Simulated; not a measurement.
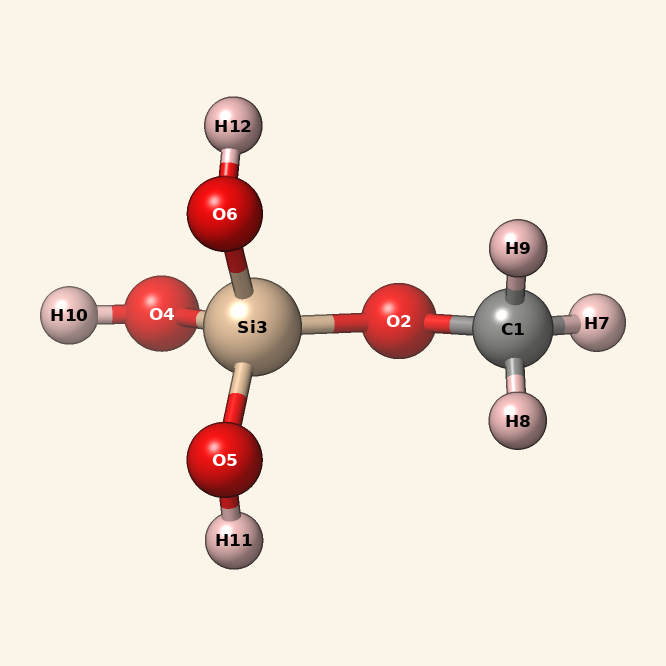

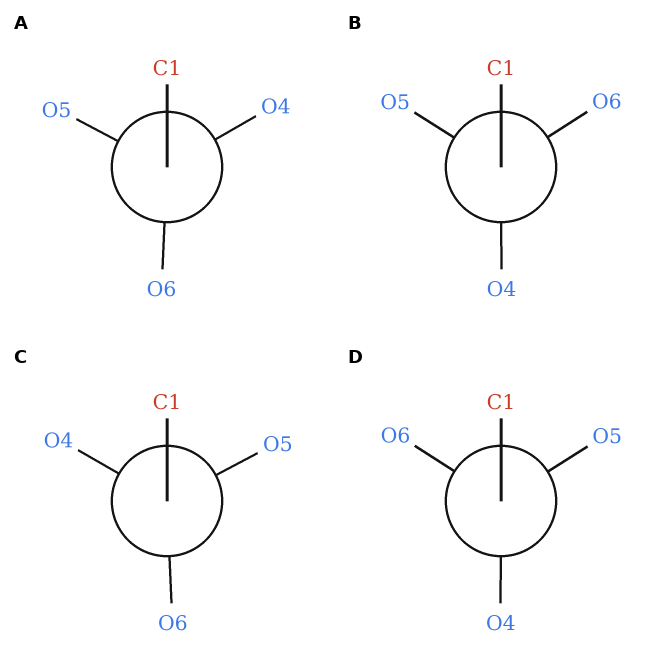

Depth is shown by fading: the farther an atom, the more it takes the colour of the background. Bonds that would overlap in a projection are set slightly apart. Computed geometry: PBE0-D4/def2-TZVP optimisation.

**Which Newman projection shows the view along O2–Si3, with O2 in front?**

B. The torsion angle C1–O2–Si3–O4 is 180°, antiperiplanar (anti).

The PBE0-D4/def2-TZVP relaxation behind this (12 atoms in its input) took 25 s of wall time on 4 threads of Arm Neoverse V2. The host was shared, so the time is rough. The program was a development build.
